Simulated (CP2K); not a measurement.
# GaNH2F2 (SMILES [NH2][Ga]([F])[F]) at SCS-MP2/ccGRB-D (density fitting, core potential, ngrids 5, wfc cutoff 200 Ry)

Aim: the energy difference between two shapes of GaNH2F2 at SCS-MP2/ccGRB-D (density fitting, core potential, ngrids 5, wfc cutoff 200 Ry), from 2 runs. 

The calculation is run with CP2K 2026.2.

1 further run of the same task is left out (it didn't finish). Runs told in other sessions of the task aren't counted.

## (1) Starting point

GaNH2F2 has 6 atoms, charge 0, and is taken as a singlet. SMILES: `[NH2][Ga]([F])[F]`. The shape is that of a PBE0-D4/def2-TZVP optimisation.

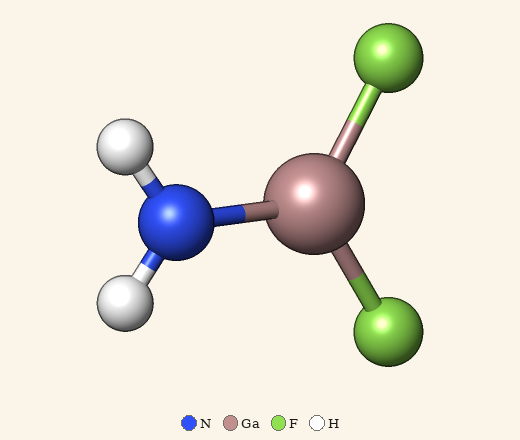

Viewed from a chosen angle; nitrogen blue, gallium pink, fluorine green, hydrogen white.

## (2) A single-point energy at SCS-MP2/ccGRB-D (density fitting, core potential, ngrids 5, wfc cutoff 200 Ry)

Contents of molecule.xyz:

```xyz
6

N     -0.297500     0.963700    -0.172700
Ga     0.284200    -0.715300     0.042000
F      1.685000    -1.101600     0.997700
F     -0.455300    -2.067700    -0.763400
H      0.025100     1.704800     0.425700
H     -1.199500     1.152100    -0.575400
```

Contents of mol.inp:

```
&GLOBAL
  PROJECT mol
  RUN_TYPE ENERGY
  PRINT_LEVEL MEDIUM
&END

&FORCE_EVAL
  METHOD Quickstep
  &DFT
    BASIS_SET_FILE_NAME BASIS_ccGRB_UZH
    POTENTIAL_FILE_NAME POTENTIAL_UZH
    AUTO_BASIS RI_AUX MEDIUM
    &QS
      METHOD GPW
      EPS_DEFAULT 1.0E-10
    &END
    &MGRID
      CUTOFF 400
      REL_CUTOFF 50
      NGRIDS 5
    &END
    &POISSON
      PERIODIC NONE
      POISSON_SOLVER MULTIPOLE
    &END
    &SCF
      SCF_GUESS ATOMIC
      EPS_SCF 1.0E-06
      MAX_SCF 80
      ADDED_MOS 3
      &DIAGONALIZATION
        ALGORITHM STANDARD
      &END
      &MIXING
        METHOD DIRECT_P_MIXING
        ALPHA 0.4
      &END
    &END
    # exchange and correlation
    &XC
      &XC_FUNCTIONAL NONE
      &END
      # exact exchange
      &HF
        FRACTION 1
        &SCREENING
          EPS_SCHWARZ 1.0E-09
        &END
        &MEMORY
          MAX_MEMORY 1050
        &END
      &END
      # correlation from orbitals
      &WF_CORRELATION
        &RI_MP2
        &END
        SCALE_S 1.2
        SCALE_T 0.333333
        MEMORY 900
        &INTEGRALS
          ERI_METHOD GPW
          &WFC_GPW
            CUTOFF 200
            REL_CUTOFF 35
          &END
        &END
      &END
    &END
    # extra output
    &PRINT
      &MOMENTS
        PERIODIC F
        REFERENCE COM
        MAX_MOMENT 1
      &END
      &MO ON
        ENERGIES T
        OCCUPATION_NUMBERS T
        NDIGITS 6
        &EACH
          QS_SCF 0
        &END
        ADD_LAST NUMERIC
      &END
      &HIRSHFELD OFF
      &END
    &END
  &END
  &SUBSYS
    &CELL
      ABC 9.9 10.8 8.8
      PERIODIC NONE
    &END
    &TOPOLOGY
      COORD_FILE_NAME molecule.xyz
      COORD_FILE_FORMAT XYZ
      &CENTER_COORDINATES
      &END
    &END
    &KIND N
      BASIS_SET ccGRB-D-q5
      POTENTIAL GTH-PBE0-q5
    &END
    &KIND Ga
      BASIS_SET ccGRB-D-q13
      POTENTIAL GTH-PBE0-q13
    &END
    &KIND F
      BASIS_SET ccGRB-D-q7
      POTENTIAL GTH-PBE0-q7
    &END
    &KIND H
      BASIS_SET ccGRB-D-q1
      POTENTIAL GTH-PBE0-q1
    &END
  &END
&END
```

Command:

```bash
OMP_NUM_THREADS=1 cp2k.psmp -i mol.inp -o mol.out
```

Output:

```text
CP2K| version string:                                       CP2K version 2026.2
 CP2K| Input file name                                                   mol.inp

 GLOBAL| Basis set file name                                     BASIS_ccGRB_UZH
 GLOBAL| Potential file name                                       POTENTIAL_UZH
 GLOBAL| Coordinate file name                                       molecule.xyz
 GLOBAL| Method name                                                        CP2K
 GLOBAL| Project name                                                        mol
 GLOBAL| Run type                                                         ENERGY
 GLOBAL| FFT library                                                       FFTW3
 GLOBAL| Diagonalization library                                       ScaLAPACK
 GLOBAL| Global print level                                               MEDIUM
 GLOBAL| Total number of message passing processes                             1
 GLOBAL| Number of threads for this process                                    1
 GLOBAL| CPU model name                                 Intel(R) Xeon(R) 6975P-C

 CELL| Volume [angstrom^3]:                                           940.896000
 CELL| Vector a [angstrom]:       9.900     0.000     0.000   |a| =     9.900000
 CELL| Vector b [angstrom]:       0.000    10.800     0.000   |b| =    10.800000
 CELL| Vector c [angstrom]:       0.000     0.000     8.800   |c| =     8.800000
 CELL| Angle (b,c), alpha [degree]:                                    90.000000
 CELL| Angle (a,c), beta  [degree]:                                    90.000000
 CELL| Angle (a,b), gamma [degree]:                                    90.000000
 CELL| Numerically orthorhombic:                                             YES
 CELL| Periodicity                                                          NONE

 GENERATE|  Preliminary Number of Bonds generated:                             0
 GENERATE|  Achieved consistency in connectivity generation.

 PW_GRID| Information for grid number                                          1
 PW_GRID| Cutoff [a.u.]                                                     27.3
 PW_GRID| spherical cutoff:                                                   NO
 PW_GRID|   Bounds   1              0      49                Points:          50
 PW_GRID|   Bounds   2              0      49                Points:          50
 PW_GRID|   Bounds   3              0      49                Points:          50
 PW_GRID| Volume element (a.u.^3)  0.5080E-01     Volume (a.u.^3)      6349.4810
 PW_GRID| Grid span                                                    HALFSPACE

 DFT| Spin restricted Kohn-Sham (RKS) calculation                            RKS
 DFT| Multiplicity                                                             1
 DFT| Number of spin states                                                    1
 DFT| Charge                                                                   0
 DFT| Self-interaction correction (SIC)                                       NO
 DFT| Cutoffs: density                                              1.000000E-10
 DFT|          gradient                                             1.000000E-10
 DFT|          tau                                                  1.000000E-10
 DFT|          cutoff_smoothing_range                               0.000000E+00
 DFT| XC density smoothing                                                  NONE
 DFT| XC derivatives                                                          PW

 FUNCTIONAL| NO EXCHANGE-CORRELATION FUNCTIONAL USED.

 QS| Method:                                                                 GPW
 QS| Density plane wave grid type                        NON-SPHERICAL FULLSPACE
 QS| Number of grid levels:                                                    5
 QS| Density cutoff [a.u.]:                                                200.0
 QS| Multi grid cutoff [a.u.]: 1) grid level                               200.0
 QS|                           2) grid level                                66.7
 QS|                           3) grid level                                22.2
 QS|                           4) grid level                                 7.4
 QS|                           5) grid level                                 2.5
 QS| Grid level progression factor:                                          3.0
 QS| Relative density cutoff [a.u.]:                                        25.0
 QS| Interaction thresholds: eps_pgf_orb:                                1.0E-05
 QS|                         eps_filter_matrix:                          0.0E+00
 QS|                         eps_core_charge:                            1.0E-12
 QS|                         eps_rho_gspace:                             1.0E-10
 QS|                         eps_rho_rspace:                             1.0E-10
 QS|                         eps_gvg_rspace:                             1.0E-05
 QS|                         eps_ppl:                                    1.0E-02
 QS|                         eps_ppnl:                                   1.0E-07

 ATOMIC KIND INFORMATION

  1. Atomic kind: N                                     Number of atoms:       1

     Orbital Basis Set                                                ccGRB-D-q5

       Number of orbital shell sets:                                           2
       Number of orbital shells:                                               5
[... 198 lines left out ...]
  Step     Update method      Time    Convergence         Total energy    Change
[... 1 line left out ...]
  Decoupling Energy:                                               0.0000051337
[... 2 lines left out ...]
  Decoupling Energy:                                               0.0001754692
[... 1 line left out ...]
  Decoupling Energy:                                               0.0003632789
[... 1 line left out ...]
  Decoupling Energy:                                               0.0004809998
[... 1 line left out ...]
  Decoupling Energy:                                               0.0005440177
[... 1 line left out ...]
  Decoupling Energy:                                               0.0005746085
[... 1 line left out ...]
  Decoupling Energy:                                               0.0005877954
[... 1 line left out ...]
  Decoupling Energy:                                               0.0005922360
[... 1 line left out ...]
  Decoupling Energy:                                               0.0005808170
[... 1 line left out ...]
  Decoupling Energy:                                               0.0005808185
[... 1 line left out ...]
  Decoupling Energy:                                               0.0005806328
[... 1 line left out ...]
  Decoupling Energy:                                               0.0005805519
[... 1 line left out ...]
  Decoupling Energy:                                               0.0005804999
[... 1 line left out ...]
  Decoupling Energy:                                               0.0005804660
[... 1 line left out ...]
  Decoupling Energy:                                               0.0005804644
[... 1 line left out ...]
  Decoupling Energy:                                               0.0005804628
[... 2 lines left out ...]
  *** SCF run converged in    16 steps ***
[... 8 lines left out ...]
  Core Hamiltonian energy:                                     73.43620125512878
  Hartree energy:                                              70.56263718456761
  Exchange-correlation energy:                                  0.00000000000000
  Hartree-Fock Exchange energy:                               -19.57517260316794
[... 1 line left out ...]
  Total energy:                                              -131.97657932453686
[... 1 line left out ...]
 MO| EIGENVALUES AND OCCUPATION NUMBERS
 MO|
 MO|  Index      Eigenvalue [a.u.]        Eigenvalue [eV]             Occupation
 MO|      1              -1.553387             -42.269817               2.000000
 MO|      2              -1.547716             -42.115489               2.000000
 MO|      3              -1.167773             -31.776710               2.000000
[... 16 lines of this table left out ...]
 MO|     20               0.189708               5.162212               0.000000
 MO| Sum:                                                              34.000000
 MO| E(Fermi):           -0.441215 a.u.        -12.006083 eV
 MO| Band gap:            0.534885 a.u.         14.554960 eV

 !-----------------------------------------------------------------------------!
                     Mulliken Population Analysis

 #  Atom  Element  Kind  Atomic population                           Net charge
       1     N        1          5.386350                             -0.386350
       2     Ga       2         11.801411                              1.198589
       3     F        3          7.555654                             -0.555654
       4     F        3          7.556030                             -0.556030
       5     H        4          0.850276                              0.149724
       6     H        4          0.850280                              0.149720
 # Total charge                             34.000000                  0.000000

 !-----------------------------------------------------------------------------!

 ELECTRIC/MAGNETIC MOMENTS
  Reference Point [Bohr]              9.47308502      9.11637499      8.16686691
  Charges
    Electronic=    -34.00000000    Core=    34.00000000    Total=     0.00000000
  Dipoles are based on the traditional operator.
  Dipole moment [Debye]
    X= -0.1619636E+01 Y=  0.3248547E+01 Z=  0.1888706E+00  Total=      3.6348241

 MP2 section
 -----------

  Used number of processes per group:                                          1
  Maximum allowed memory usage per MPI process:                       900.00 MiB
  GPW_INFO| Density cutoff [a.u.]:                                         100.0
  GPW_INFO| Relative density cutoff [a.u.]:                                 17.5
  RI_INFO| Cholesky decomposition group size:                                  1
  RI_INFO| Number of groups for auxiliary basis functions                      1

  RI_INFO| RI metric:                                                    COULOMB
  RI_INFO| Number of auxiliary basis functions:                              337
  GENERAL_INFO| Number of basis functions:                                    67
  GENERAL_INFO| Number of occupied orbitals:                                  17
  GENERAL_INFO| Number of virtual orbitals:                                   50
  RI_INFO| Total memory for (ia|K) integrals:                           2.19 MiB
  RI_INFO| Minimum available memory per MPI process:                  832.00 MiB
  RI_INFO| Minimum required memory per MPI process:                     6.06 MiB
  RI_INFO| Group size for integral replication:                                1
 Start loop run
  RI_INFO| Block size:                                                         4
  RI_INFO| Percentage of ij pairs communicated with block size 1:           47.7
  Percentage of finished loop:     10                   . Minutes left:  9.1488E-04
  Percentage of finished loop:     20                   . Minutes left:  4.3316E-04
  Percentage of finished loop:     30                   . Minutes left:  2.7693E-04
  Percentage of finished loop:     40                   . Minutes left:  1.9580E-04
  Percentage of finished loop:     50                   . Minutes left:  1.4766E-04
  Percentage of finished loop:     60                   . Minutes left:  1.0637E-04
  Percentage of finished loop:     70                   . Minutes left:  7.3585E-05
  Percentage of finished loop:     80                   . Minutes left:  4.6001E-05
  Percentage of finished loop:     90                   . Minutes left:  2.1801E-05
  Percentage of finished loop:    100                   . Minutes left:  2.6211E-06

  Total MP2 Time=                                                      56.245040
  MP2 Coulomb Energy =                                         -0.43808246724596
  MP2 Exchange Energy =                                         0.27639518269998
  MP2 Energy SO component (singlet) =                          -0.43808246724596
  MP2 Energy SS component (triplet) =                          -0.16168728454598
  Scaling factor SO                 =                           1.20000000000000
  Scaling factor SS                 =                           0.33333300000000
  Second order perturbation energy  =                          -0.57959466831472

 ENERGY| Total FORCE_EVAL ( QS ) energy [hartree]           -132.556173992851569

 MEMORY| Estimated peak process memory [MiB]                                 833

 -------------------------------------------------------------------------------
 ----                             MULTIGRID INFO                            ----
 -------------------------------------------------------------------------------
 count for grid        1:          19567          cutoff [a.u.]          200.00
 count for grid        2:           8903          cutoff [a.u.]           66.67
 count for grid        3:           4802          cutoff [a.u.]           22.22
 count for grid        4:           1513          cutoff [a.u.]            7.41
 count for grid        5:             40          cutoff [a.u.]            2.47
 total gridlevel count  :          34825

 -------------------------------------------------------------------------------
 -                                                                             -
 -                                T I M I N G                                  -
 -                                                                             -
 -------------------------------------------------------------------------------
 SUBROUTINE                       CALLS  ASD         SELF TIME        TOTAL TIME
                                MAXIMUM       AVERAGE  MAXIMUM  AVERAGE  MAXIMUM
 CP2K                                 1  1.0    0.050    0.050   64.395   64.395
 qs_energies                          1  2.0    0.000    0.000   64.010   64.010
 mp2_main                             1  3.0    0.000    0.000   56.247   56.247
 mp2_gpw_main                         1  4.0    0.001    0.001   56.245   56.245
 mp2_ri_gpw_compute_in                1  5.0    0.001    0.001   56.229   56.229
 fft_wrap_pw1pw2                   8289 10.4    0.035    0.035   44.046   44.046
 fft_wrap_pw1pw2_100               2698 11.4    0.512    0.512   38.001   38.001
 mp2_ri_gpw_compute_in_loop           1  6.0    0.002    0.002   28.907   28.907
 mp2_eri_3c_integrate_gpw           337  7.0    0.004    0.004   28.506   28.506
 fft3d_s                           8290 12.4   28.000   28.000   28.032   28.032
 get_2c_integrals                     1  6.0    0.000    0.000   27.321   27.321
 compute_2c_integrals                 1  7.0    0.000    0.000   27.319   27.319
 compute_2c_integrals_loop_lm         1  8.0    0.000    0.000   27.319   27.319
 mp2_eri_2c_integrate_gpw             1  9.0    0.220    0.220   27.318   27.318
 calc_potential_gpw                 674  9.5    0.005    0.005   18.847   18.847
 -------------------------------------------------------------------------------

 -------------------------------------------------------------------------------
```

Wall time 65 s (1 thread of Intel Xeon 6975P-C (Granite Rapids), shared host); peak memory 0.81 GiB.

(Continued in part 2 of 2.)
